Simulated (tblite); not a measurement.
# Geometry relaxation, with input and output: C3H5O2Si (charge −1)

The run: geometry relaxation of C3H5O2Si, charge −1. Method and program: GFN2-xTB geometry optimisation, gas phase (tblite 0.8.0).

It belongs to a series of runs on one base structure; here: H replaced by SiH3.

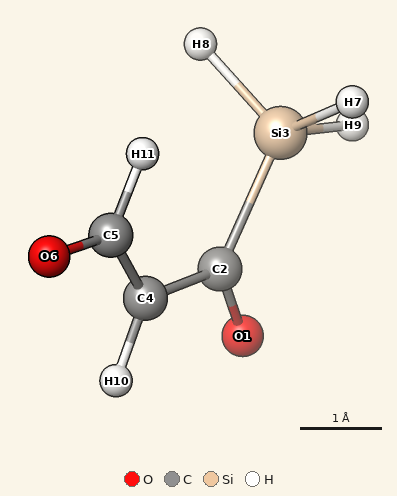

Figure 1. The input geometry (ball-and-stick view, seen at a tilt; atoms are numbered from 1 in the order of the input).

## The input
```
{"job": {"kind": "relax", "xc": "GFN2-xTB", "basis": "xTB"}, "charge": -1, "multiplicity": 1}
O     -0.408200    -2.177700    -0.394200
C     -0.171800    -0.983900    -0.192600
Si    -1.622100     0.095200     0.246500
C      1.223900    -0.473600    -0.278200
C      1.654800     0.776300    -0.061700
O      2.812600     1.253000    -0.133400
H     -1.866100     1.201900    -0.742000
H     -1.538900     0.721000     1.603700
H     -2.912900    -0.666400     0.264100
H      1.950300    -1.245500    -0.523200
H      0.883800     1.502400     0.185000
```

The first line tells a small driver script what to run in tblite; the rest is the geometry in Å.

Machine: 1 CPU thread, shared host.

Launch command:
```bash
OMP_NUM_THREADS=1 python <driver script> task.json out
```

## Log
```
step      E/eV     max force
  0    -517.31028    3.857
  1    -517.50597    1.873
  2    -517.55099    0.726
  3    -517.56211    0.414
  4    -517.57084    0.308
  5    -517.57919    0.219
  6    -517.58246    0.168
  7    -517.58734    0.205
  8    -517.59155    0.264
  9    -517.59741    0.284
 10    -517.60202    0.181
 11    -517.60536    0.166
 12    -517.60772    0.132
 13    -517.60991    0.163
 14    -517.61216    0.155
 15    -517.61449    0.137
 16    -517.61646    0.103
 17    -517.61774    0.090
 18    -517.61846    0.081
 19    -517.61893    0.070
 20    -517.61941    0.061
 21    -517.61999    0.084
 22    -517.62069    0.083
 23    -517.62139    0.074
 24    -517.62194    0.072
 25    -517.62234    0.062
 26    -517.62264    0.049
 27    -517.62287    0.037
 28    -517.62306    0.033
 29    -517.62321    0.046
 30    -517.62336    0.046
 31    -517.62350    0.041
 32    -517.62359    0.028
 33    -517.62363    0.016
 34    -517.62365    0.012
 35    -517.62366    0.012
 36    -517.62368    0.012
 37    -517.62370    0.011
 38    -517.62371    0.009
```

## Trajectory as extended XYZ (Å, eV, eV/Å), 20 of the 39 frames kept, from step=0 to step=38
```
11
Properties=species:S:1:pos:R:3:forces:R:3 step=0 energy=-517.31028
O    -0.4082   -2.1777   -0.3942   -0.3450  -1.0750  -0.2080
C    -0.1718   -0.9839   -0.1926    3.2430   1.1710  -0.1020
Si   -1.6221    0.0952    0.2465   -1.0000   1.1370   0.2470
C     1.2239   -0.4736   -0.2782   -2.5070  -2.9240  -0.2060
C     1.6548    0.7763   -0.0617    1.3010   1.9180   0.0560
O     2.8126    1.2530   -0.1334   -0.1280  -0.4310   0.0050
H    -1.8661    1.2019   -0.7420    0.0910  -0.3290   0.3260
H    -1.5389    0.7210    1.6037    0.0010  -0.1610  -0.3640
H    -2.9129   -0.6664    0.2641    0.4200   0.1170  -0.0210
H     1.9503   -1.2455   -0.5232   -0.0460   0.0350  -0.0230
H     0.8838    1.5024    0.1850   -1.0300   0.5420   0.2900
11
Properties=species:S:1:pos:R:3:forces:R:3 step=2 energy=-517.55099
O    -0.4138   -2.1858   -0.3960   -0.0490   0.1260   0.0030
C    -0.1221   -0.9771   -0.1953   -0.0530  -0.1710   0.0480
Si   -1.6380    0.1156    0.2500    0.1290   0.1340  -0.0370
C     1.1940   -0.5070   -0.2793    0.4260   0.1930   0.0390
C     1.6604    0.7918   -0.0634    0.2370   0.1110  -0.1180
O     2.8212    1.2466   -0.1342   -0.5270  -0.4990   0.0110
H    -1.8645    1.1956   -0.7350    0.0060  -0.0430   0.1210
H    -1.5391    0.7183    1.5962   -0.0210  -0.0030  -0.1180
H    -2.9027   -0.6637    0.2635    0.2760   0.0510  -0.0200
H     1.9495   -1.2472   -0.5243   -0.0120  -0.0850  -0.0440
H     0.8605    1.5155    0.1918   -0.4120   0.1860   0.1150
11
Properties=species:S:1:pos:R:3:forces:R:3 step=4 energy=-517.57084
O    -0.4165   -2.1831   -0.3964   -0.0010   0.0270  -0.0050
C    -0.1170   -0.9800   -0.1933    0.0670   0.0970   0.0410
Si   -1.6330    0.1220    0.2487    0.2280  -0.0260  -0.0240
C     1.2044   -0.5031   -0.2774   -0.1740  -0.2540  -0.0020
C     1.6565    0.7928   -0.0671   -0.2300   0.1890   0.0540
O     2.8133    1.2312   -0.1346   -0.0170  -0.1010  -0.0110
H    -1.8642    1.1940   -0.7298   -0.0080   0.0670   0.0180
H    -1.5400    0.7182    1.5911   -0.0080   0.0470  -0.0210
H    -2.8904   -0.6615    0.2626    0.2110   0.0160  -0.0230
H     1.9499   -1.2511   -0.5264    0.0620  -0.0250  -0.0330
H     0.8425    1.5232    0.1966   -0.1300  -0.0390   0.0070
11
Properties=species:S:1:pos:R:3:forces:R:3 step=6 energy=-517.58246
O    -0.4194   -2.1803   -0.3969   -0.0040   0.0370   0.0170
C    -0.1108   -0.9783   -0.1898   -0.0960  -0.1150  -0.0290
Si   -1.6163    0.1259    0.2465    0.1140  -0.0090   0.0010
C     1.2052   -0.5088   -0.2754   -0.0740  -0.0280   0.0000
C     1.6401    0.7979   -0.0676   -0.0550  -0.1260   0.0480
O     2.8052    1.2149   -0.1354   -0.1230   0.1140   0.0160
H    -1.8643    1.1970   -0.7249    0.0110   0.1050  -0.0270
H    -1.5409    0.7214    1.5863    0.0210   0.0810   0.0460
H    -2.8680   -0.6590    0.2604    0.1470  -0.0290  -0.0270
H     1.9537   -1.2552   -0.5299    0.0210   0.0830   0.0060
H     0.8210    1.5272    0.2007    0.0370  -0.1140  -0.0510
11
Properties=species:S:1:pos:R:3:forces:R:3 step=8 energy=-517.59155
O    -0.4240   -2.1815   -0.3969   -0.0700  -0.0770   0.0020
C    -0.1124   -0.9820   -0.1888    0.0010  -0.2030  -0.0640
Si   -1.5938    0.1302    0.2450   -0.1440   0.2190   0.0340
C     1.1997   -0.5156   -0.2738    0.0770  -0.0470  -0.0280
C     1.6231    0.7912   -0.0639    0.1030  -0.0380   0.0040
O     2.7867    1.2123   -0.1343   -0.0780   0.1470   0.0300
H    -1.8630    1.2086   -0.7231    0.0610   0.0210   0.0320
H    -1.5395    0.7313    1.5865    0.0500   0.0590   0.0090
H    -2.8369   -0.6601    0.2561    0.0670  -0.0630  -0.0240
H     1.9588   -1.2511   -0.5320   -0.0250   0.0700   0.0220
H     0.8068    1.5196    0.1993   -0.0430  -0.0880  -0.0170
11
Properties=species:S:1:pos:R:3:forces:R:3 step=10 energy=-517.60202
O    -0.4357   -2.1924   -0.3973   -0.0840  -0.1010  -0.0110
C    -0.1154   -0.9979   -0.1918    0.0230  -0.0280  -0.0130
Si   -1.5739    0.1499    0.2457   -0.1190   0.1080   0.0190
C     1.1949   -0.5278   -0.2736    0.0810  -0.0330  -0.0180
C     1.6063    0.7790   -0.0582    0.0810   0.1140  -0.0560
O     2.7599    1.2234   -0.1305    0.0490   0.0920   0.0350
H    -1.8565    1.2270   -0.7195    0.0770   0.0170   0.0290
H    -1.5334    0.7497    1.5885    0.0670   0.0520  -0.0030
H    -2.7929   -0.6671    0.2486   -0.0620  -0.0630  -0.0080
H     1.9657   -1.2421   -0.5337    0.0560  -0.1080  -0.0140
H     0.7864    1.5009    0.1958   -0.1690  -0.0500   0.0410
11
Properties=species:S:1:pos:R:3:forces:R:3 step=12 energy=-517.60772
O    -0.4464   -2.2018   -0.3977   -0.0090   0.0650   0.0110
C    -0.1165   -1.0089   -0.1945    0.0230   0.0880   0.0170
Si   -1.5695    0.1644    0.2471    0.0310  -0.1280  -0.0060
C     1.1966   -0.5352   -0.2746    0.0280  -0.0020  -0.0160
C     1.6011    0.7768   -0.0586   -0.0410   0.0240  -0.0460
O     2.7486    1.2366   -0.1262    0.0040   0.0510   0.0280
H    -1.8482    1.2389   -0.7165    0.0550   0.0480  -0.0040
H    -1.5258    0.7632    1.5900    0.0540   0.0440  -0.0060
H    -2.7738   -0.6746    0.2442   -0.0890  -0.0100   0.0070
H     1.9729   -1.2437   -0.5352    0.0410  -0.1150  -0.0100
H     0.7665    1.4869    0.1959   -0.0980  -0.0650   0.0250
11
Properties=species:S:1:pos:R:3:forces:R:3 step=14 energy=-517.61216
O    -0.4542   -2.2026   -0.3970    0.0580   0.1420   0.0230
C    -0.1145   -1.0110   -0.1955    0.0360   0.0720   0.0080
Si   -1.5676    0.1663    0.2480    0.0600  -0.1050  -0.0110
C     1.2023   -0.5403   -0.2771    0.0130   0.0030  -0.0300
C     1.5973    0.7780   -0.0628   -0.0660  -0.0890   0.0190
O     2.7410    1.2499   -0.1209   -0.1140   0.0320   0.0110
H    -1.8376    1.2490   -0.7140    0.0410  -0.0070   0.0220
H    -1.5160    0.7750    1.5897    0.0310  -0.0010  -0.0470
H    -2.7702   -0.6804    0.2421   -0.0450   0.0470   0.0150
H     1.9796   -1.2538   -0.5366   -0.0420  -0.0080   0.0170
H     0.7454    1.4726    0.1981    0.0280  -0.0860  -0.0260
11
Properties=species:S:1:pos:R:3:forces:R:3 step=16 energy=-517.61646
O    -0.4592   -2.1962   -0.3951    0.0560   0.0320   0.0040
C    -0.1098   -1.0075   -0.1959    0.0140   0.0000  -0.0080
Si   -1.5606    0.1635    0.2480   -0.0110   0.0620  -0.0030
C     1.2088   -0.5467   -0.2818    0.0070  -0.0030  -0.0220
C     1.5882    0.7742   -0.0653    0.0060  -0.0550   0.0590
O     2.7238    1.2657   -0.1145   -0.1000   0.0260  -0.0060
H    -1.8233    1.2590   -0.7090    0.0300  -0.0820   0.0490
H    -1.5034    0.7877    1.5856    0.0110  -0.0510  -0.0680
H    -2.7668   -0.6831    0.2406    0.0100   0.0860   0.0190
H     1.9842   -1.2648   -0.5372   -0.0590   0.0420   0.0150
H     0.7235    1.4509    0.1986    0.0360  -0.0570  -0.0390
11
Properties=species:S:1:pos:R:3:forces:R:3 step=18 energy=-517.61846
O    -0.4589   -2.1928   -0.3942    0.0180  -0.0600  -0.0130
C    -0.1075   -1.0056   -0.1963   -0.0160  -0.0250  -0.0050
Si   -1.5560    0.1652    0.2478   -0.0070   0.0430  -0.0030
C     1.2109   -0.5502   -0.2848   -0.0080   0.0020   0.0080
C     1.5826    0.7692   -0.0630    0.0240   0.0260   0.0200
O     2.7106    1.2753   -0.1118    0.0120   0.0270  -0.0020
H    -1.8149    1.2604   -0.7046    0.0120  -0.0410  -0.0020
H    -1.4968    0.7916    1.5805    0.0090  -0.0380  -0.0110
H    -2.7629   -0.6795    0.2407    0.0040   0.0790   0.0190
H     1.9842   -1.2678   -0.5370   -0.0050  -0.0050  -0.0080
H     0.7142    1.4369    0.1966   -0.0430  -0.0070  -0.0030
11
Properties=species:S:1:pos:R:3:forces:R:3 step=20 energy=-517.61941
O    -0.4569   -2.1947   -0.3945    0.0080  -0.0390  -0.0110
C    -0.1077   -1.0069   -0.1970   -0.0020  -0.0260  -0.0010
Si   -1.5545    0.1679    0.2475    0.0440  -0.0420  -0.0060
C     1.2113   -0.5510   -0.2855   -0.0090   0.0060   0.0220
C     1.5817    0.7681   -0.0606   -0.0180   0.0260  -0.0190
O     2.7059    1.2818   -0.1107    0.0240   0.0100   0.0090
H    -1.8105    1.2582   -0.7033   -0.0020   0.0250  -0.0560
H    -1.4932    0.7904    1.5779    0.0130  -0.0090   0.0440
H    -2.7621   -0.6722    0.2423   -0.0290   0.0510   0.0160
H     1.9835   -1.2692   -0.5373    0.0100  -0.0140  -0.0120
H     0.7080    1.4304    0.1954   -0.0410   0.0130   0.0140
11
Properties=species:S:1:pos:R:3:forces:R:3 step=22 energy=-517.62069
O    -0.4528   -2.2000   -0.3960    0.0110   0.0090  -0.0040
C    -0.1073   -1.0109   -0.1980    0.0330  -0.0290  -0.0010
Si   -1.5499    0.1685    0.2465    0.0460  -0.0460  -0.0030
C     1.2120   -0.5516   -0.2848    0.0090  -0.0060   0.0130
C     1.5800    0.7693   -0.0591   -0.0570  -0.0150  -0.0360
O     2.7010    1.2907   -0.1086   -0.0400  -0.0190   0.0170
H    -1.8045    1.2557   -0.7061    0.0010   0.0470  -0.0680
H    -1.4871    0.7866    1.5775    0.0220   0.0080   0.0610
H    -2.7652   -0.6565    0.2464   -0.0550   0.0080   0.0090
H     1.9824   -1.2722   -0.5387    0.0080   0.0190   0.0000
H     0.6967    1.4231    0.1950    0.0210   0.0230   0.0130
11
Properties=species:S:1:pos:R:3:forces:R:3 step=24 energy=-517.62194
O    -0.4477   -2.2062   -0.3981    0.0110   0.0100  -0.0020
C    -0.1047   -1.0167   -0.1989    0.0160  -0.0110   0.0030
Si   -1.5423    0.1678    0.2453   -0.0280   0.0280   0.0050
C     1.2131   -0.5530   -0.2832    0.0120  -0.0210  -0.0130
C     1.5745    0.7701   -0.0595   -0.0380  -0.0280  -0.0110
O     2.6927    1.2981   -0.1054   -0.0660  -0.0270   0.0070
H    -1.7979    1.2555   -0.7131    0.0240   0.0000  -0.0150
H    -1.4792    0.7829    1.5806    0.0290   0.0000   0.0140
H    -2.7711   -0.6391    0.2513   -0.0320  -0.0100   0.0000
H     1.9822   -1.2738   -0.5402    0.0320   0.0340   0.0070
H     0.6858    1.4173    0.1954    0.0400   0.0250   0.0040
11
Properties=species:S:1:pos:R:3:forces:R:3 step=26 energy=-517.62264
O    -0.4451   -2.2094   -0.3993   -0.0050  -0.0120  -0.0010
C    -0.1029   -1.0205   -0.1992   -0.0260   0.0080   0.0030
Si   -1.5393    0.1690    0.2450   -0.0420   0.0250   0.0070
C     1.2137   -0.5555   -0.2831   -0.0120  -0.0090  -0.0160
C     1.5685    0.7686   -0.0603   -0.0020  -0.0010   0.0160
O     2.6843    1.3007   -0.1033   -0.0050  -0.0140  -0.0080
H    -1.7928    1.2564   -0.7177    0.0310  -0.0260   0.0170
H    -1.4730    0.7819    1.5834    0.0260  -0.0080  -0.0220
H    -2.7747   -0.6314    0.2534   -0.0010   0.0010  -0.0030
H     1.9850   -1.2725   -0.5406    0.0450   0.0180   0.0040
H     0.6817    1.4153    0.1959   -0.0070   0.0170   0.0020
11
Properties=species:S:1:pos:R:3:forces:R:3 step=28 energy=-517.62306
O    -0.4440   -2.2115   -0.3999   -0.0220  -0.0090   0.0040
C    -0.1035   -1.0224   -0.1993   -0.0200   0.0020  -0.0040
Si   -1.5404    0.1705    0.2453    0.0040  -0.0280   0.0010
C     1.2134   -0.5572   -0.2842   -0.0210   0.0140  -0.0030
C     1.5647    0.7674   -0.0600    0.0020   0.0130   0.0140
O     2.6793    1.3017   -0.1025    0.0310  -0.0060  -0.0100
H    -1.7875    1.2555   -0.7196    0.0210  -0.0090   0.0080
H    -1.4674    0.7809    1.5838    0.0180  -0.0010  -0.0160
H    -2.7778   -0.6270    0.2545    0.0010   0.0040  -0.0020
H     1.9895   -1.2704   -0.5405    0.0110   0.0190   0.0060
H     0.6792    1.4152    0.1964   -0.0260   0.0020   0.0020
11
Properties=species:S:1:pos:R:3:forces:R:3 step=30 energy=-517.62336
O    -0.4439   -2.2136   -0.4002   -0.0220   0.0040   0.0050
C    -0.1051   -1.0237   -0.1997    0.0100  -0.0130  -0.0090
Si   -1.5413    0.1694    0.2454    0.0280  -0.0360  -0.0060
C     1.2119   -0.5571   -0.2850   -0.0080   0.0190   0.0080
C     1.5627    0.7679   -0.0588   -0.0050   0.0070  -0.0040
O     2.6780    1.3012   -0.1027    0.0080  -0.0060   0.0000
H    -1.7823    1.2530   -0.7208    0.0120   0.0070  -0.0020
H    -1.4620    0.7789    1.5828    0.0120   0.0060  -0.0010
H    -2.7816   -0.6222    0.2557   -0.0070  -0.0070  -0.0020
H     1.9928   -1.2672   -0.5398   -0.0290   0.0260   0.0100
H     0.6762    1.4161    0.1969    0.0000  -0.0070   0.0010
11
Properties=species:S:1:pos:R:3:forces:R:3 step=32 energy=-517.62359
O    -0.4454   -2.2154   -0.4001   -0.0020   0.0010   0.0000
C    -0.1058   -1.0255   -0.2004    0.0100  -0.0100  -0.0020
Si   -1.5404    0.1668    0.2452    0.0070   0.0000  -0.0040
C     1.2101   -0.5560   -0.2851    0.0010   0.0040   0.0080
C     1.5608    0.7688   -0.0580   -0.0040   0.0020  -0.0130
O     2.6772    1.3001   -0.1030   -0.0140   0.0000   0.0070
H    -1.7773    1.2515   -0.7215    0.0080   0.0010   0.0020
H    -1.4570    0.7778    1.5818    0.0070   0.0020  -0.0010
H    -2.7842   -0.6192    0.2563   -0.0020  -0.0100  -0.0010
H     1.9938   -1.2628   -0.5387   -0.0270   0.0070   0.0030
H     0.6738    1.4166    0.1974    0.0160   0.0020   0.0020
11
Properties=species:S:1:pos:R:3:forces:R:3 step=34 energy=-517.62365
O    -0.4463   -2.2158   -0.4001    0.0070  -0.0050  -0.0020
C    -0.1057   -1.0263   -0.2006   -0.0060   0.0010   0.0030
Si   -1.5396    0.1664    0.2450   -0.0060   0.0050   0.0000
C     1.2095   -0.5558   -0.2848   -0.0040  -0.0020   0.0030
C     1.5599    0.7690   -0.0584   -0.0020   0.0030  -0.0030
O     2.6763    1.3001   -0.1027   -0.0030   0.0040   0.0030
H    -1.7758    1.2518   -0.7213    0.0070  -0.0020   0.0030
H    -1.4557    0.7783    1.5815    0.0050  -0.0010  -0.0050
H    -2.7839   -0.6198    0.2561    0.0050  -0.0040  -0.0010
H     1.9930   -1.2617   -0.5383   -0.0060  -0.0100  -0.0030
H     0.6738    1.4165    0.1976    0.0030   0.0100   0.0020
11
Properties=species:S:1:pos:R:3:forces:R:3 step=36 energy=-517.62368
O    -0.4461   -2.2163   -0.4002    0.0060  -0.0030  -0.0010
C    -0.1061   -1.0267   -0.2005   -0.0080   0.0040   0.0030
Si   -1.5397    0.1664    0.2449   -0.0030  -0.0050   0.0020
C     1.2090   -0.5557   -0.2843   -0.0050   0.0000  -0.0020
C     1.5593    0.7693   -0.0589   -0.0010   0.0010   0.0090
O     2.6755    1.3006   -0.1022    0.0070   0.0020  -0.0040
H    -1.7743    1.2518   -0.7211    0.0030   0.0030  -0.0030
H    -1.4543    0.7784    1.5810    0.0030  -0.0010  -0.0010
H    -2.7837   -0.6204    0.2560    0.0040   0.0000   0.0000
H     1.9919   -1.2619   -0.5384    0.0010  -0.0110  -0.0030
H     0.6740    1.4171    0.1978   -0.0080   0.0090   0.0000
11
Properties=species:S:1:pos:R:3:forces:R:3 step=38 energy=-517.62371
O    -0.4454   -2.2169   -0.4004    0.0020   0.0010   0.0010
C    -0.1067   -1.0269   -0.2004    0.0010   0.0000  -0.0010
Si   -1.5400    0.1660    0.2449    0.0010  -0.0030   0.0000
C     1.2083   -0.5554   -0.2840    0.0000   0.0020  -0.0030
C     1.5589    0.7697   -0.0587    0.0000  -0.0010   0.0090
O     2.6754    1.3007   -0.1022    0.0010  -0.0020  -0.0040
H    -1.7729    1.2515   -0.7212    0.0000   0.0040  -0.0040
H    -1.4529    0.7780    1.5805    0.0010   0.0010   0.0040
H    -2.7840   -0.6202    0.2561   -0.0010  -0.0020   0.0000
H     1.9908   -1.2623   -0.5384   -0.0020  -0.0010   0.0000
H     0.6739    1.4184    0.1981   -0.0040   0.0010  -0.0020
```

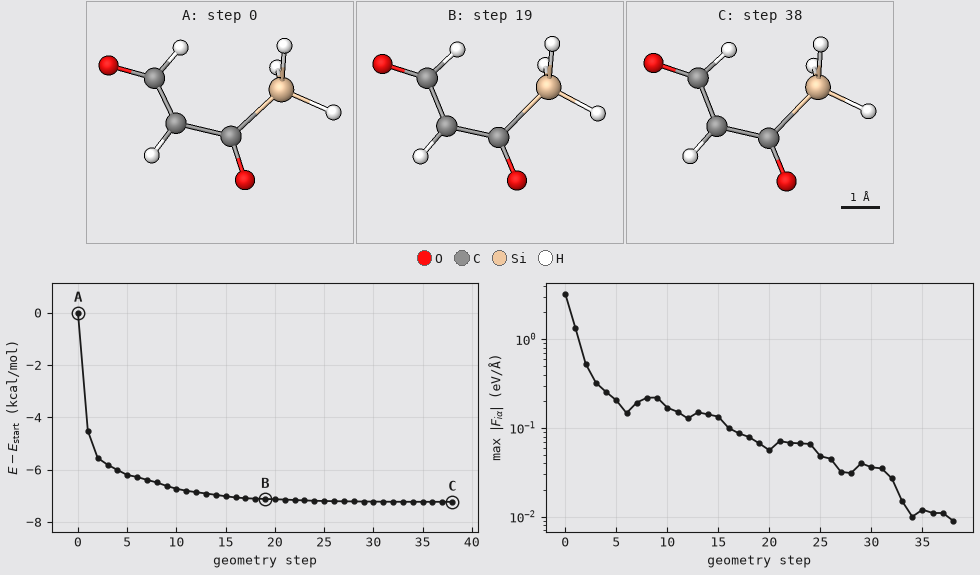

Figure 2. Frames of the relaxation (ball-and-stick view, seen at a tilt) above the curves, on which the letters mark them (steps are counted from 0).

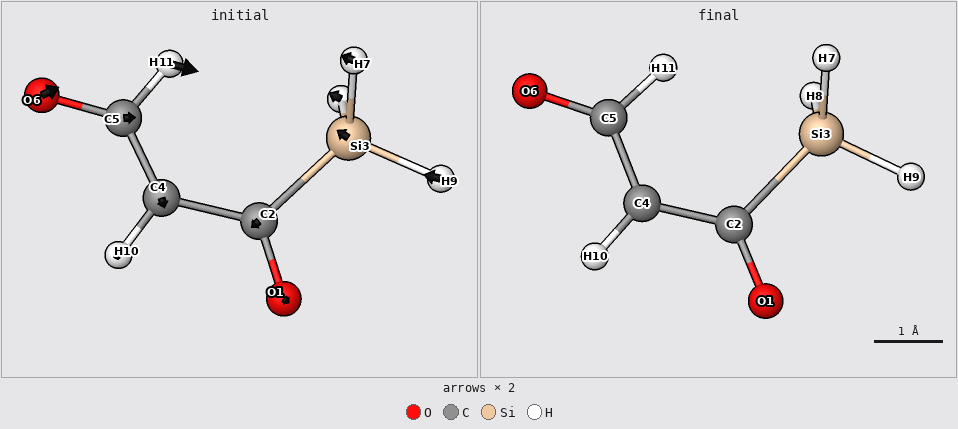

Figure 3. Before (left) and after (right) the relaxation, at one scale (ball-and-stick view, seen at a tilt). The black arrows give the displacements, magnified 2 times. The atom that moves furthest after the best rigid fit is H11 (0.23 Å). By element the largest moves are H 0.23 Å, O 0.15 Å, Si 0.11 Å, C 0.10 Å. Among the contacts that change: C2–C4 1.489 → 1.399 Å, C2–Si3 1.860 → 1.917 Å, C4–C5 1.340 → 1.389 Å, C5–H11 1.087 → 1.127 Å. Among the angles that change: C2–C4–H10 113.3° → 118.2°, C2–Si3–H9 112.3° → 107.5°, C2–C4–C5 127.7° → 123.3°. Over 38 geometry steps the energy falls by 7.23 kcal/mol. Largest force component: 3.2 eV/Å at the start, 0.009 eV/Å at the end. (Atoms are counted from 1 in the order of the input.)

## Results in brief

| quantity | value |
| --- | --- |
| outcome | converged |
| total energy | −517.6237 eV |
| peak memory | 0.17 GiB |

The GFN2-xTB geometry optimisation behind this (11 atoms in its input) took 0.18 s of wall time on one thread of Arm Neoverse V1. The machine was shared with other jobs.
